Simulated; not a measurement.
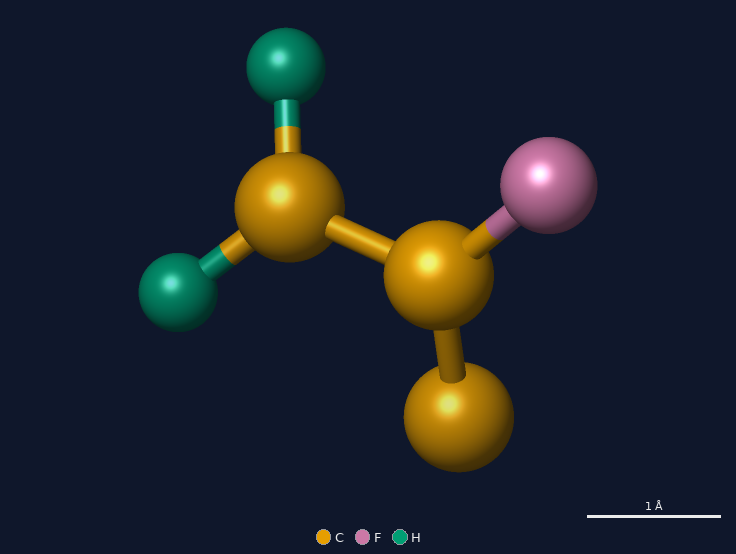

The species is neutral and a spin doublet. The computed structure is the end point of a PBE-D4/def2-SVP optimisation. No frequency run is at hand to confirm it as a minimum.

### Count the atoms of each element.

C3H2F, 6 atoms: 3 carbon, 2 hydrogen and 1 fluorine.

### How many sets of symmetry-equivalent atoms are there?

6: 1 C, 1 C, 1 C, 1 F, 1 H, 1 H.

### Count the bonded pairs by element.

2 C–C, 2 C–H, 1 C–F. Sticks follow a distance rule.

### Give the symmetry (Schoenflies symbol).

C1.

Run time: the run behind this (6 atoms in its input) took 97 s on 2 threads of Arm Neoverse V2. The host was shared, and the program was a development build.
